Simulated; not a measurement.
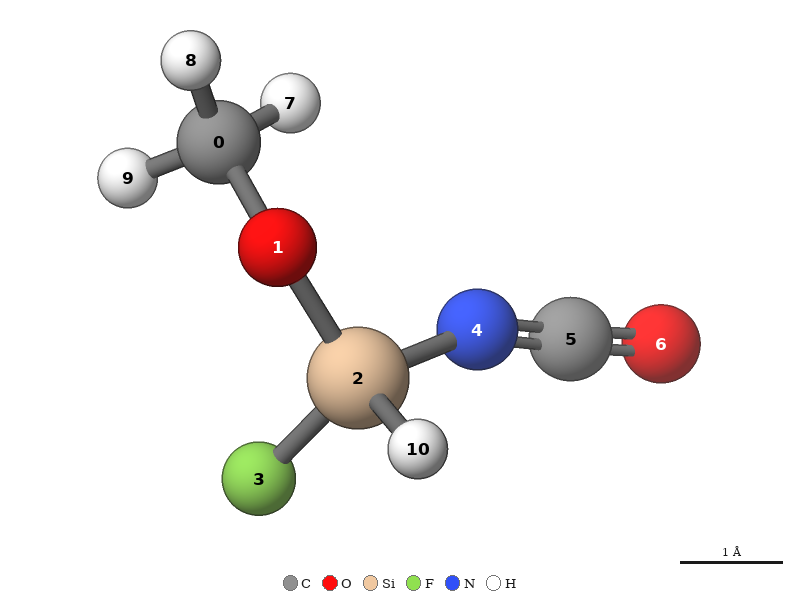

Starting geometry of the run. Atoms are numbered from 0, in the order of the input.

The calculation was set up as follows.

```yaml
crystal:
  periodic: [false, false, false]
  atoms:
    - {symbol: C, position_ang: [-1.879900, 0.060483, -0.002867]}
    - {symbol: O, position_ang: [-0.926300, -0.982989, 0.037693]}
    - {symbol: Si, position_ang: [0.631129, -0.893576, -0.358877]}
    - {symbol: F, position_ang: [0.810232, -0.671031, -1.922187]}
    - {symbol: N, position_ang: [1.349863, 0.446820, 0.401629]}
    - {symbol: C, position_ang: [2.210052, 1.200038, 0.751868]}
    - {symbol: O, position_ang: [3.014985, 1.954173, 1.116833]}
    - {symbol: H, position_ang: [-1.503288, 0.959464, 0.493837]}
    - {symbol: H, position_ang: [-2.774438, -0.281832, 0.517543]}
    - {symbol: H, position_ang: [-2.142472, 0.305585, -1.035329]}
    - {symbol: H, position_ang: [1.275736, -2.154037, 0.020557]}
basis:
  gaussian: {orbitals: "6-31G*"}
hamiltonian: {xc: {name: PBE}}
md: {timestep: 1 fs, n_steps: 20, ensemble: nvt_langevin, temperature: 700, initial_velocities: maxwell_boltzmann, friction: 0.01, seed: 108}
```

Command:

```sh
dft run in.yaml --threads 2 --pin off --events-out ev --progress --plain --max-ram 32768MiB --backend cpu
```

What the program printed (its end):

```
mean field -18304.79811478 eV, -672.6889232805 hartree, gradient 2.3e-5 eV, S^2 0.000000; 1 other end points of the search recorded, 0 dependent functions left out
the calculation of the forces begins
reference -18304.79814694 eV, -672.6889244624 hartree; 31, 31 occupied and 86, 86 virtual orbitals, 1282 factors
md step    20: t =    20.00 fs  T =   498.3 K  F+E_penalty+E_count = -18304.79811478 eV  E_kin = 0.708529 eV  (31 SCF iters)
Total energy: -18304.79814694 eV, -672.6889244624 hartree
Atom 0 at    -1.845855     0.169485     0.013252 Å, force     3.437765    -1.790707    -1.367735 eV/Å
Atom 1 at    -0.894860    -1.011720     0.079413 Å, force    -1.450520     0.781410     0.421995 eV/Å
Atom 2 at     0.661901    -0.895591    -0.404487 Å, force     0.218677     0.446658     1.470289 eV/Å
Atom 3 at     0.801198    -0.612845    -1.985961 Å, force     0.209490     0.135911     0.018088 eV/Å
Atom 4 at     1.404925     0.435850     0.529675 Å, force    -3.795668    -3.685632    -1.736201 eV/Å
Atom 5 at     2.192905     1.241207     0.859118 Å, force     3.182843     1.671732    -0.183797 eV/Å
Atom 6 at     3.119637     1.951759     1.039714 Å, force     0.295528     1.033800     0.834996 eV/Å
Atom 7 at    -1.219609     1.021627     0.092670 Å, force     0.730655     1.523345     0.005643 eV/Å
Atom 8 at    -2.493074     0.220202     0.826266 Å, force    -1.723591    -0.669302     1.489707 eV/Å
Atom 9 at    -2.207616     0.099489    -0.988897 Å, force    -1.251032     0.203393    -0.679218 eV/Å
Atom 10 at     1.237215    -2.219795    -0.004171 Å, force     0.145854     0.349392    -0.273769 eV/Å
Dipole moment:    -0.444859    -0.003106    -0.022961 e Å
```

Self-consistency was reached.

Time and hardware: the run behind this (11 atoms in its input) took 40 s on 2 threads of AMD EPYC 7R13. The host was shared, and the program was a development build.
